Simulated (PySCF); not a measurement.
# CH4BrGeN: core binding energies at several levels of theory

How much do the core binding energies of CH4BrGeN (`C=[N][GeH2][Br]`) depend on the level of theory, and what does each level cost?

Programs: PySCF 2.14.0, with density-fitted response routines of our own. Each step states its level of theory. These are calculated values for one molecule in the gas phase, unless marked as measured. Atoms are numbered from 0 throughout.

**1. Starting geometry**

8 atoms, charge 0, multiplicity 1; geometry from: GFN2-xTB. The atoms were then displaced at random by about 0.01 Å, so the start is not that level's minimum.

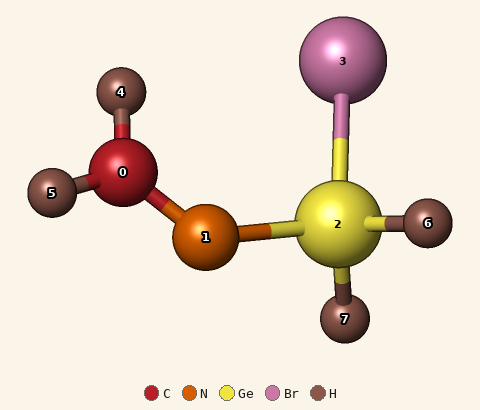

As it starts; carbon red, nitrogen orange, germanium yellow, bromine pink, hydrogen brown, atoms numbered.

**2. Geometry optimisation at PBE0-D3(BJ)/def2-SVP**

What the job is given:

```
{"job": {"xc": "PBE0", "basis": "def2-SVP", "d3": "d3bj", "grid": 1, "shake": 0.01, "kind": "geom"}, "charge": 0, "multiplicity": 1}
C      1.535960    -0.171780     0.456380
N      0.400110    -0.731010     0.432360
Ge    -1.209480    -0.133480    -0.226420
Br    -0.974890     1.976510    -1.100400
H      1.700730     0.852570     0.046490
H      2.367250    -0.652250     0.884480
H     -1.612550    -1.072910    -1.306220
H     -2.151990    -0.086800     0.916350
```

Run with:

```bash
> OMP_NUM_THREADS=1 python probes_run.py task.json out
```

This one command runs all jobs of the session in turn.

What it wrote:

```text
step   0  E = -4745.12679544  max force = 0.045993
step   1  E = -4745.13105964  max force = 0.017809
step   2  E = -4745.13147889  max force = 0.005123
step   3  E = -4745.13165163  max force = 0.004718
step   4  E = -4745.13181048  max force = 0.000669
step   5  E = -4745.13181820  max force = 0.000352
optimisation converged
```

Wall time 39 s (1 thread of Arm Neoverse V1, shared host); peak memory 0.45 GiB.

The steps of the relaxation:

| step | energy from step 0 (eV) | largest force component (eV/Å) |
| --- | --- | --- |
| 0 | 0.0000 | 2.3651 |
| 1 | -0.1160 | 0.9158 |
| 2 | -0.1274 | 0.2634 |
| 3 | -0.1321 | 0.2426 |
| 4 | -0.1365 | 0.0344 |
| 5 | -0.1367 | 0.0181 |

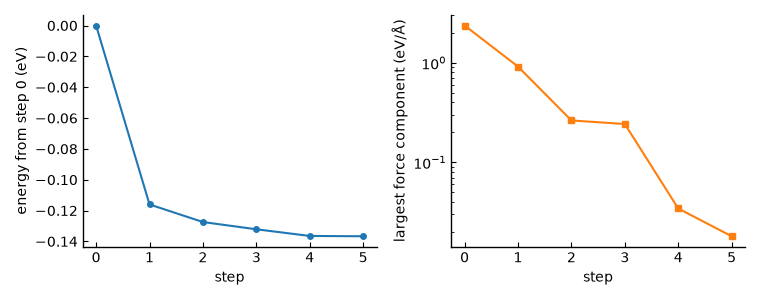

Energy and force, step by step.

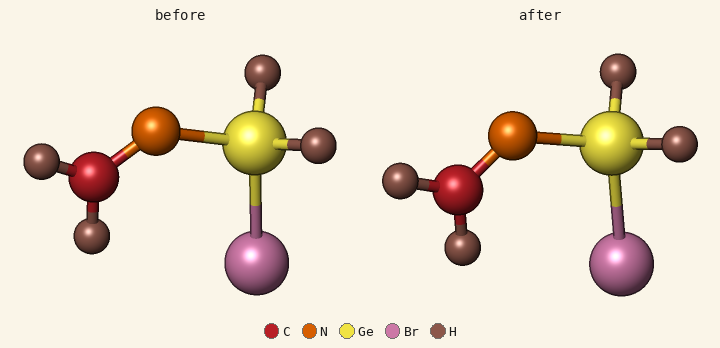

The geometry before (left) and after (right).

Close pairs (by a distance rule), those that changed most:

| bond | before (Å) | after (Å) | change (Å) |
| --- | --- | --- | --- |
| C0–H5 | 1.051 | 1.106 | +0.054 |
| Ge2–H7 | 1.482 | 1.532 | +0.050 |
| Ge2–H6 | 1.487 | 1.532 | +0.045 |
| Ge2–Br3 | 2.296 | 2.327 | +0.032 |
| C0–H4 | 1.116 | 1.110 | -0.006 |
| C0–N1 | 1.266 | 1.262 | -0.004 |
| N1–Ge2 | 1.839 | 1.842 | +0.003 |

The end geometry stands in the next job.

| at the end point | value |
| --- | --- |
| point group (found at 0.08 Å tolerance) | Cs |
| rotational constants (GHz, main isotopes) | 4.766, 1.665, 1.254 |
| dipole moment (D) | 0.87 |

**3. Core-electron binding energies: SCAN, X2C**

What the job is given:

```
{"job": {"kind": "xps"}, "charge": 0, "multiplicity": 1}
C      1.341983    -0.018898     0.420848
N      0.305547    -0.738796     0.427171
Ge    -1.322138    -0.208234    -0.252049
Br    -1.213457     1.940512    -1.139762
H      1.393868     1.006234    -0.000963
H      2.278390    -0.409560     0.859845
H     -1.707537    -1.166019    -1.384347
H     -2.337341    -0.177930     0.895308
```

Level: delta-SCF UKS SCAN, pcX-2 on the ionised atom, pcseg-1 elsewhere, spin-free X2C.

What it wrote:

```text
ground state, core basis on atom 0 (C), 133 functions
  cycle   1  E = -4787.83569836  |g| = 4.08e-01
  cycle   2  E = -4787.72811470  |g| = 7.58e-01
  cycle   3  E = -4787.87052748  |g| = 1.74e-01
  cycle   4  E = -4787.87763790  |g| = 4.42e-02
  cycle   5  E = -4787.87823397  |g| = 1.50e-02
  cycle   6  E = -4787.87829895  |g| = 3.91e-03
  cycle   7  E = -4787.87830666  |g| = 1.66e-03
  cycle   8  E = -4787.87830306  |g| = 3.51e-04
  E(ground) = -4788.15747718 Eh
hole in C 1s of atom 0
  cycle   1  E = -4776.56545540  |g| = 1.50e+00
  cycle   2  E = -4774.09354953  |g| = 2.33e+00
  cycle   3  E = -4776.33610231  |g| = 1.10e+00
  cycle   4  E = -4776.97572405  |g| = 6.07e-01
  cycle   5  E = -4777.10481295  |g| = 2.67e-01
  cycle   6  E = -4777.13748187  |g| = 3.81e-02
  cycle   7  E = -4777.13827119  |g| = 1.79e-02
  cycle   8  E = -4777.13859047  |g| = 1.04e-02
  cycle   9  E = -4777.13874637  |g| = 6.71e-03
  cycle  10  E = -4777.13886198  |g| = 4.64e-03
  cycle  11  E = -4777.13893224  |g| = 2.36e-03
  cycle  12  E = -4777.13894296  |g| = 9.66e-04
  cycle  13  E = -4777.13894629  |g| = 3.24e-04
  E(ion) = -4777.41581822 Eh   <S^2> = 0.8384   hole on atom = 1.000   binding energy = 292.295 eV
ground state, core basis on atom 1 (N), 133 functions
  cycle   1  E = -4787.89203741  |g| = 7.48e-02
  cycle   2  E = -4787.89176342  |g| = 4.15e-02
  cycle   3  E = -4787.89128006  |g| = 6.21e-02
  cycle   4  E = -4787.89213954  |g| = 9.14e-03
  cycle   5  E = -4787.89216137  |g| = 1.20e-03
  cycle   6  E = -4787.89216471  |g| = 2.05e-04
  E(ground) = -4788.17008094 Eh
hole in N 1s of atom 1
  cycle   1  E = -4772.28937464  |g| = 1.86e+00
  cycle   2  E = -4769.40942917  |g| = 2.62e+00
  cycle   3  E = -4772.51397789  |g| = 8.42e-01
  cycle   4  E = -4772.99038699  |g| = 2.43e-01
  cycle   5  E = -4773.00459758  |g| = 1.78e-01
  cycle   6  E = -4773.01747572  |g| = 2.61e-02
  cycle   7  E = -4773.01782683  |g| = 1.06e-02
  cycle   8  E = -4773.01790861  |g| = 5.37e-03
  cycle   9  E = -4773.01793965  |g| = 2.23e-03
  cycle  10  E = -4773.01794760  |g| = 9.10e-04
  cycle  11  E = -4773.01794834  |g| = 2.75e-04
  E(ion) = -4773.29405016 Eh   <S^2> = 0.7870   hole on atom = 1.000   binding energy = 404.797 eV
```

Wall time 11 s (1 thread of Arm Neoverse V1, shared host); peak memory 0.39 GiB.

The holes in one table. −ε is the ground-state orbital energy:

| hole | stands for | environment | ΔSCF (eV) | −ε (eV) | ⟨S²⟩ |
| --- | --- | --- | --- | --- | --- |
| C1s on C0 | C0 | C=N carbon | 292.30 | 275.5 | 0.838 |
| N1s on N1 | N1 | imine nitrogen | 404.80 | 386.4 | 0.787 |

**4. X-ray photoelectron lines: B3LYP, X2C**

Settings changed since step 3:

```diff
@@ -1,2 +1,2 @@
-{"job": {"kind": "xps"}, "charge": 0, "multiplicity": 1}
+{"job": {"kind": "xps", "xc": "B3LYP"}, "charge": 0, "multiplicity": 1}
 C      1.341983    -0.018898     0.420848
```

Method: delta-SCF UKS B3LYP, pcX-2 on the ionised atom, pcseg-1 elsewhere, spin-free X2C.

What it wrote:

```text
ground state, core basis on atom 0 (C), 133 functions
  cycle   1  E = -4788.02107613  |g| = 3.91e-01
  cycle   2  E = -4787.96220977  |g| = 6.35e-01
  cycle   3  E = -4788.05875634  |g| = 1.27e-01
  cycle   4  E = -4788.06245822  |g| = 2.96e-02
  cycle   5  E = -4788.06269453  |g| = 6.77e-03
  cycle   6  E = -4788.06271101  |g| = 1.69e-03
  cycle   7  E = -4788.06271306  |g| = 4.64e-04
  E(ground) = -4788.06812555 Eh
hole in C 1s of atom 0
  cycle   1  E = -4776.75434253  |g| = 1.50e+00
  cycle   2  E = -4774.57628185  |g| = 2.23e+00
  cycle   3  E = -4776.76866792  |g| = 9.34e-01
  cycle   4  E = -4777.19602903  |g| = 5.28e-01
  cycle   5  E = -4777.29969203  |g| = 1.97e-01
  cycle   6  E = -4777.31575999  |g| = 3.31e-02
  cycle   7  E = -4777.31631048  |g| = 1.08e-02
  cycle   8  E = -4777.31642415  |g| = 5.08e-03
  cycle   9  E = -4777.31645814  |g| = 2.39e-03
  cycle  10  E = -4777.31647659  |g| = 1.27e-03
  cycle  11  E = -4777.31648414  |g| = 5.09e-04
  cycle  12  E = -4777.31648463  |g| = 1.66e-04
  E(ion) = -4777.32186933 Eh   <S^2> = 0.7801   hole on atom = 1.000   binding energy = 292.421 eV
ground state, core basis on atom 1 (N), 133 functions
  cycle   1  E = -4788.07505220  |g| = 5.77e-02
  cycle   2  E = -4788.07438884  |g| = 6.24e-02
  cycle   3  E = -4788.07496671  |g| = 3.54e-02
  cycle   4  E = -4788.07523668  |g| = 1.99e-03
  cycle   5  E = -4788.07523576  |g| = 4.28e-04
  E(ground) = -4788.08061598 Eh
hole in N 1s of atom 1
  cycle   1  E = -4772.48250984  |g| = 1.87e+00
  cycle   2  E = -4769.90652377  |g| = 2.56e+00
  cycle   3  E = -4772.81347076  |g| = 7.56e-01
  cycle   4  E = -4773.18204454  |g| = 2.19e-01
  cycle   5  E = -4773.19610040  |g| = 1.30e-01
  cycle   6  E = -4773.20260212  |g| = 1.64e-02
  cycle   7  E = -4773.20277319  |g| = 5.05e-03
  cycle   8  E = -4773.20279564  |g| = 2.43e-03
  cycle   9  E = -4773.20280142  |g| = 1.28e-03
  cycle  10  E = -4773.20280494  |g| = 6.02e-04
  cycle  11  E = -4773.20280439  |g| = 9.82e-05
  E(ion) = -4773.20826738 Eh   <S^2> = 0.7694   hole on atom = 1.000   binding energy = 404.697 eV
```

Run time: 19 s. Hardware: 1 thread of Arm Neoverse V1, shared host; peak memory 0.52 GiB.

Binding energies by hole, beside the orbital energy of the ground state; the difference holds orbital relaxation and, for a density functional, its self-interaction error:

| hole | stands for | environment | ΔSCF (eV) | −ε (eV) | ⟨S²⟩ |
| --- | --- | --- | --- | --- | --- |
| C1s on C0 | C0 | C=N carbon | 292.42 | 278.8 | 0.780 |
| N1s on N1 | N1 | imine nitrogen | 404.70 | 390.2 | 0.769 |

**5. Core holes by ΔSCF: PBE0, X2C**

Settings changed since step 4:

```diff
@@ -1,2 +1,2 @@
-{"job": {"kind": "xps", "xc": "B3LYP"}, "charge": 0, "multiplicity": 1}
+{"job": {"kind": "xps", "xc": "PBE0"}, "charge": 0, "multiplicity": 1}
 C      1.341983    -0.018898     0.420848
```

With the program's defaults for keys left out, this is: delta-SCF UKS PBE0, pcX-2 on the ionised atom, pcseg-1 elsewhere, spin-free X2C.

What it wrote:

```text
ground state, core basis on atom 0 (C), 133 functions
  cycle   1  E = -4787.26450748  |g| = 3.51e-01
  cycle   2  E = -4787.23310740  |g| = 5.14e-01
  cycle   3  E = -4787.29660970  |g| = 1.01e-01
  cycle   4  E = -4787.29891378  |g| = 2.75e-02
  cycle   5  E = -4787.29911922  |g| = 5.00e-03
  cycle   6  E = -4787.29912612  |g| = 1.32e-03
  cycle   7  E = -4787.29912971  |g| = 3.66e-04
  E(ground) = -4787.30316642 Eh
hole in C 1s of atom 0
  cycle   1  E = -4776.01192780  |g| = 1.50e+00
  cycle   2  E = -4774.07530725  |g| = 2.10e+00
  cycle   3  E = -4776.08026926  |g| = 8.85e-01
  cycle   4  E = -4776.47467786  |g| = 4.72e-01
  cycle   5  E = -4776.55977820  |g| = 1.78e-01
  cycle   6  E = -4776.57295464  |g| = 2.77e-02
  cycle   7  E = -4776.57338097  |g| = 9.78e-03
  cycle   8  E = -4776.57349963  |g| = 5.08e-03
  cycle   9  E = -4776.57355531  |g| = 3.29e-03
  cycle  10  E = -4776.57359689  |g| = 1.70e-03
  cycle  11  E = -4776.57361060  |g| = 5.19e-04
  cycle  12  E = -4776.57361081  |g| = 1.67e-04
  E(ion) = -4776.57764284 Eh   <S^2> = 0.7963   hole on atom = 1.000   binding energy = 291.856 eV
ground state, core basis on atom 1 (N), 133 functions
  cycle   1  E = -4787.31230398  |g| = 7.64e-02
  cycle   2  E = -4787.31174300  |g| = 5.90e-02
  cycle   3  E = -4787.31196028  |g| = 5.00e-02
  cycle   4  E = -4787.31250461  |g| = 1.83e-03
  cycle   5  E = -4787.31250805  |g| = 4.09e-04
  E(ground) = -4787.31651564 Eh
hole in N 1s of atom 1
  cycle   1  E = -4771.73438886  |g| = 1.87e+00
  cycle   2  E = -4769.39498245  |g| = 2.44e+00
  cycle   3  E = -4772.09005905  |g| = 7.37e-01
  cycle   4  E = -4772.44225261  |g| = 1.84e-01
  cycle   5  E = -4772.45135432  |g| = 1.12e-01
  cycle   6  E = -4772.45624402  |g| = 1.47e-02
  cycle   7  E = -4772.45639229  |g| = 4.97e-03
  cycle   8  E = -4772.45642012  |g| = 2.73e-03
  cycle   9  E = -4772.45643495  |g| = 1.51e-03
  cycle  10  E = -4772.45643968  |g| = 7.24e-04
  cycle  11  E = -4772.45643850  |g| = 9.59e-05
  E(ion) = -4772.46054132 Eh   <S^2> = 0.7759   hole on atom = 1.000   binding energy = 404.252 eV
```

Run time: 19 s. Hardware: 1 thread of Arm Neoverse V1, shared host; peak memory 0.52 GiB.

The holes in one table. −ε is the ground-state orbital energy:

| hole | stands for | environment | ΔSCF (eV) | −ε (eV) | ⟨S²⟩ |
| --- | --- | --- | --- | --- | --- |
| C1s on C0 | C0 | C=N carbon | 291.86 | 280.2 | 0.796 |
| N1s on N1 | N1 | imine nitrogen | 404.25 | 392.0 | 0.776 |

**6. Core-electron binding energies: PBE, X2C**

Settings changed since step 5:

```diff
@@ -1,2 +1,2 @@
-{"job": {"kind": "xps", "xc": "PBE0"}, "charge": 0, "multiplicity": 1}
+{"job": {"kind": "xps", "xc": "PBE"}, "charge": 0, "multiplicity": 1}
 C      1.341983    -0.018898     0.420848
```

Level: delta-SCF UKS PBE, pcX-2 on the ionised atom, pcseg-1 elsewhere, spin-free X2C.

What it wrote:

```text
ground state, core basis on atom 0 (C), 133 functions
  cycle   1  E = -4787.12585076  |g| = 4.10e-01
  cycle   2  E = -4786.98814350  |g| = 8.37e-01
  cycle   3  E = -4787.15922327  |g| = 2.19e-01
  cycle   4  E = -4787.17022900  |g| = 5.33e-02
  cycle   5  E = -4787.17101154  |g| = 1.86e-02
  cycle   6  E = -4787.17111573  |g| = 4.97e-03
  cycle   7  E = -4787.17113272  |g| = 1.13e-03
  cycle   8  E = -4787.17113891  |g| = 2.11e-04
  E(ground) = -4787.17688316 Eh
hole in C 1s of atom 0
  cycle   1  E = -4775.90054258  |g| = 1.51e+00
  cycle   2  E = -4772.75672819  |g| = 2.63e+00
  cycle   3  E = -4775.54272666  |g| = 1.18e+00
  cycle   4  E = -4776.20722852  |g| = 7.67e-01
  cycle   5  E = -4776.42090951  |g| = 2.87e-01
  cycle   6  E = -4776.46109889  |g| = 6.63e-02
  cycle   7  E = -4776.46373377  |g| = 2.29e-02
  cycle   8  E = -4776.46406955  |g| = 6.92e-03
  cycle   9  E = -4776.46410764  |g| = 1.23e-03
  cycle  10  E = -4776.46410813  |g| = 5.01e-04
  cycle  11  E = -4776.46410908  |g| = 2.07e-04
  E(ion) = -4776.46985686 Eh   <S^2> = 0.7792   hole on atom = 1.000   binding energy = 291.353 eV
ground state, core basis on atom 1 (N), 133 functions
  cycle   1  E = -4787.18352170  |g| = 9.57e-02
  cycle   2  E = -4787.18092267  |g| = 1.14e-01
  cycle   3  E = -4787.18189434  |g| = 9.29e-02
  cycle   4  E = -4787.18383989  |g| = 3.38e-03
  cycle   5  E = -4787.18383911  |g| = 8.55e-04
  cycle   6  E = -4787.18384544  |g| = 3.04e-04
  E(ground) = -4787.18954862 Eh
hole in N 1s of atom 1
  cycle   1  E = -4771.61754329  |g| = 1.89e+00
  cycle   2  E = -4768.09802546  |g| = 2.91e+00
  cycle   3  E = -4771.80696487  |g| = 8.54e-01
  cycle   4  E = -4771.27283592  |g| = 1.11e+00
  cycle   5  E = -4772.30330982  |g| = 2.14e-01
  cycle   6  E = -4772.31733711  |g| = 2.05e-01
  cycle   7  E = -4772.33855647  |g| = 2.26e-02
  cycle   8  E = -4772.33882017  |g| = 9.72e-03
  cycle   9  E = -4772.33887881  |g| = 3.30e-03
  cycle  10  E = -4772.33888477  |g| = 8.26e-04
  cycle  11  E = -4772.33888388  |g| = 3.46e-04
  E(ion) = -4772.34471955 Eh   <S^2> = 0.7682   hole on atom = 1.000   binding energy = 403.948 eV
```

Wall time 6.9 s (1 thread of Arm Neoverse V1, shared host); peak memory 0.39 GiB.

Binding energies by hole, beside the orbital energy of the ground state; the difference holds orbital relaxation and, for a density functional, its self-interaction error:

| hole | stands for | environment | ΔSCF (eV) | −ε (eV) | ⟨S²⟩ |
| --- | --- | --- | --- | --- | --- |
| C1s on C0 | C0 | C=N carbon | 291.35 | 270.8 | 0.779 |
| N1s on N1 | N1 | imine nitrogen | 403.95 | 381.2 | 0.768 |

**7. Core-electron binding energies: HF, X2C**

Settings changed since step 6:

```diff
@@ -1,2 +1,2 @@
-{"job": {"kind": "xps", "xc": "PBE"}, "charge": 0, "multiplicity": 1}
+{"job": {"kind": "xps", "xc": "HF"}, "charge": 0, "multiplicity": 1}
 C      1.341983    -0.018898     0.420848
```

Method: delta-SCF UKS HF, pcX-2 on the ionised atom, pcseg-1 elsewhere, spin-free X2C.

What it wrote:

```text
ground state, core basis on atom 0 (C), 133 functions
  cycle   1  E = -4783.85359018  |g| = 4.18e-01
  cycle   2  E = -4783.90654496  |g| = 1.91e-01
  cycle   3  E = -4783.91539443  |g| = 5.04e-02
  cycle   4  E = -4783.91626869  |g| = 2.32e-02
  cycle   5  E = -4783.91643184  |g| = 4.50e-03
  cycle   6  E = -4783.91645295  |g| = 2.05e-03
  cycle   7  E = -4783.91645694  |g| = 4.98e-04
  E(ground) = -4783.91645694 Eh
hole in C 1s of atom 0
  cycle   1  E = -4772.60682441  |g| = 1.48e+00
  cycle   2  E = -4772.90449742  |g| = 8.86e-01
  cycle   3  E = -4773.15452851  |g| = 1.73e-01
  cycle   4  E = -4773.16803360  |g| = 6.53e-02
  cycle   5  E = -4773.17074029  |g| = 2.84e-02
  cycle   6  E = -4773.17302698  |g| = 2.25e-02
  cycle   7  E = -4773.17524988  |g| = 2.06e-02
  cycle   8  E = -4773.17843942  |g| = 1.77e-02
  cycle   9  E = -4773.18218216  |g| = 1.36e-02
  cycle  10  E = -4773.18241559  |g| = 1.61e-02
  cycle  11  E = -4773.18201394  |g| = 1.28e-02
  cycle  12  E = -4773.18239423  |g| = 1.51e-02
  cycle  13  E = -4773.18203804  |g| = 1.31e-02
  cycle  14  E = -4773.18200291  |g| = 1.17e-02
  cycle  15  E = -4773.18203136  |g| = 7.20e-03
  cycle  16  E = -4773.18233117  |g| = 1.04e-02
  cycle  17  E = -4773.18175354  |g| = 3.19e-02
  cycle  18  E = -4773.18205789  |g| = 3.72e-03
  cycle  19  E = -4773.18203942  |g| = 4.32e-03
  cycle  20  E = -4773.18204409  |g| = 2.78e-04
  E(ion) = -4773.18204409 Eh   <S^2> = 1.1447   hole on atom = 1.000   binding energy = 292.098 eV
ground state, core basis on atom 1 (N), 133 functions
  cycle   1  E = -4783.93204043  |g| = 3.45e-02
  cycle   2  E = -4783.93216711  |g| = 1.05e-02
  cycle   3  E = -4783.93218466  |g| = 6.11e-03
  cycle   4  E = -4783.93219257  |g| = 5.23e-04
  cycle   5  E = -4783.93219275  |g| = 2.27e-04
  E(ground) = -4783.93219275 Eh
hole in N 1s of atom 1
  cycle   1  E = -4768.35323522  |g| = 1.84e+00
  cycle   2  E = -4768.68905574  |g| = 1.18e+00
  cycle   3  E = -4769.07109361  |g| = 1.40e-01
  cycle   4  E = -4769.07926078  |g| = 3.58e-02
  cycle   5  E = -4769.08031886  |g| = 1.98e-02
  cycle   6  E = -4769.08122995  |g| = 1.13e-02
  cycle   7  E = -4769.08170060  |g| = 7.05e-03
  cycle   8  E = -4769.08192651  |g| = 3.51e-03
  cycle   9  E = -4769.08198907  |g| = 1.38e-03
  cycle  10  E = -4769.08199661  |g| = 4.70e-04
  E(ion) = -4769.08199661 Eh   <S^2> = 0.8305   hole on atom = 1.000   binding energy = 404.094 eV
```

Run time: 16 s. Hardware: 1 thread of Arm Neoverse V1, shared host; peak memory 0.46 GiB.

The holes in one table. −ε is the ground-state orbital energy:

| hole | stands for | environment | ΔSCF (eV) | −ε (eV) | ⟨S²⟩ |
| --- | --- | --- | --- | --- | --- |
| C1s on C0 | C0 | C=N carbon | 292.10 (doubtful) | 307.8 | 1.145 |
| N1s on N1 | N1 | imine nitrogen | 404.09 | 423.9 | 0.830 |

Doubtful: the ion did not converge, its hole moved, or its ⟨S²⟩ is well above 0.75. Rows just under that mark are hardly safer.

**8. Core-electron binding energies: SCAN, X2C**

Settings changed since step 7:

```diff
@@ -1,2 +1,2 @@
-{"job": {"kind": "xps", "xc": "HF"}, "charge": 0, "multiplicity": 1}
+{"job": {"kind": "xps", "basis": "pcX-1"}, "charge": 0, "multiplicity": 1}
 C      1.341983    -0.018898     0.420848
```

Level: delta-SCF UKS SCAN, pcX-1 on the ionised atom, pcseg-1 elsewhere, spin-free X2C.

What it wrote:

```text
ground state, core basis on atom 0 (C), 112 functions
  cycle   1  E = -4787.81459700  |g| = 4.01e-01
  cycle   2  E = -4787.70867161  |g| = 7.52e-01
  cycle   3  E = -4787.84870126  |g| = 1.68e-01
  cycle   4  E = -4787.85543607  |g| = 4.05e-02
  cycle   5  E = -4787.85595013  |g| = 1.37e-02
  cycle   6  E = -4787.85600261  |g| = 3.66e-03
  cycle   7  E = -4787.85600210  |g| = 1.55e-03
  cycle   8  E = -4787.85600093  |g| = 3.15e-04
  E(ground) = -4788.13515225 Eh
hole in C 1s of atom 0
  cycle   1  E = -4776.54677707  |g| = 1.49e+00
  cycle   2  E = -4774.12688169  |g| = 2.29e+00
  cycle   3  E = -4776.26705763  |g| = 1.13e+00
  cycle   4  E = -4776.95860297  |g| = 5.91e-01
  cycle   5  E = -4777.08056083  |g| = 2.70e-01
  cycle   6  E = -4777.11415786  |g| = 3.88e-02
  cycle   7  E = -4777.11502207  |g| = 1.61e-02
  cycle   8  E = -4777.11529049  |g| = 9.22e-03
  cycle   9  E = -4777.11542259  |g| = 5.87e-03
  cycle  10  E = -4777.11551545  |g| = 4.14e-03
  cycle  11  E = -4777.11557474  |g| = 2.37e-03
  cycle  12  E = -4777.11559425  |g| = 1.20e-03
  cycle  13  E = -4777.11559644  |g| = 3.73e-04
  E(ion) = -4777.39261376 Eh   <S^2> = 0.8336   hole on atom = 1.000   binding energy = 292.319 eV
ground state, core basis on atom 1 (N), 112 functions
  cycle   1  E = -4787.85710222  |g| = 6.57e-02
  cycle   2  E = -4787.85265895  |g| = 1.53e-01
  cycle   3  E = -4787.85791863  |g| = 1.53e-02
  cycle   4  E = -4787.85797209  |g| = 5.81e-03
  cycle   5  E = -4787.85798169  |g| = 1.07e-03
  cycle   6  E = -4787.85799025  |g| = 2.74e-04
  E(ground) = -4788.13547654 Eh
hole in N 1s of atom 1
  cycle   1  E = -4772.26133165  |g| = 1.86e+00
  cycle   2  E = -4769.39068061  |g| = 2.59e+00
  cycle   3  E = -4772.45231218  |g| = 8.65e-01
  cycle   4  E = -4772.96081104  |g| = 2.19e-01
  cycle   5  E = -4772.96943150  |g| = 1.72e-01
  cycle   6  E = -4772.98152060  |g| = 2.73e-02
  cycle   7  E = -4772.98191180  |g| = 9.73e-03
  cycle   8  E = -4772.98198849  |g| = 4.81e-03
  cycle   9  E = -4772.98201179  |g| = 1.89e-03
  cycle  10  E = -4772.98201613  |g| = 7.81e-04
  cycle  11  E = -4772.98201716  |g| = 2.32e-04
  E(ion) = -4773.25802851 Eh   <S^2> = 0.7846   hole on atom = 1.000   binding energy = 404.836 eV
```

It took 8.6 s on 1 thread of Arm Neoverse V1, shared host; peak memory 0.34 GiB.

Binding energies by hole, beside the orbital energy of the ground state; the difference holds orbital relaxation and, for a density functional, its self-interaction error:

| hole | stands for | environment | ΔSCF (eV) | −ε (eV) | ⟨S²⟩ |
| --- | --- | --- | --- | --- | --- |
| C1s on C0 | C0 | C=N carbon | 292.32 | 275.4 | 0.834 |
| N1s on N1 | N1 | imine nitrogen | 404.84 | 386.2 | 0.785 |

(Continued in part 2 of 2.)
